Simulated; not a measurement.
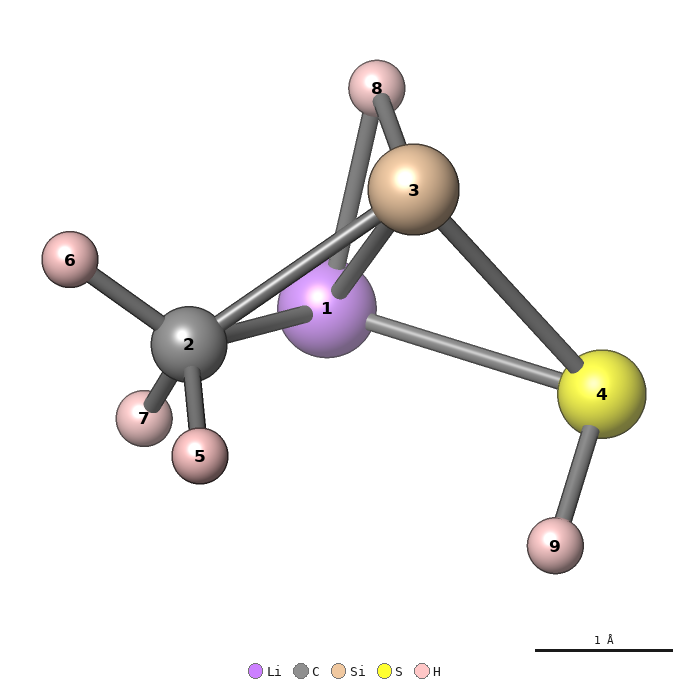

Orthographic view. Atoms fade into the background with distance from the viewer. The geometry was computed by an optimisation with PBE-D4/def2-SVP. No frequency run is at hand to confirm it as a minimum.

Give the geometry as a Z-matrix, atoms in numerical order, with these reference atoms: 2 to 1; 3 to 2, 1; 4 to 1, 2, 3; 5 to 2, 3, 4; 6 to 2, 5, 3; 7 to 2, 5, 6; 8 to 3, 2, 5; 9 to 4, 1, 8.

```
Li 
C    1   2.263
Si   2   2.006   1    70.0
S    1   2.309   2    89.6   3    50.1
H    2   1.110   3   106.8   4    80.1
H    2   1.112   5   106.5   3  -114.6
H    2   1.130   5   103.2   6  -110.6
H    3   1.601   2    92.1   5   166.1
H    4   1.363   1   102.6   8   124.9
```

The calculation behind this (9 atoms in its input) needed 34 s of wall time on 2 threads of Intel Xeon 6975P-C. The host was shared, and the program was a development build.
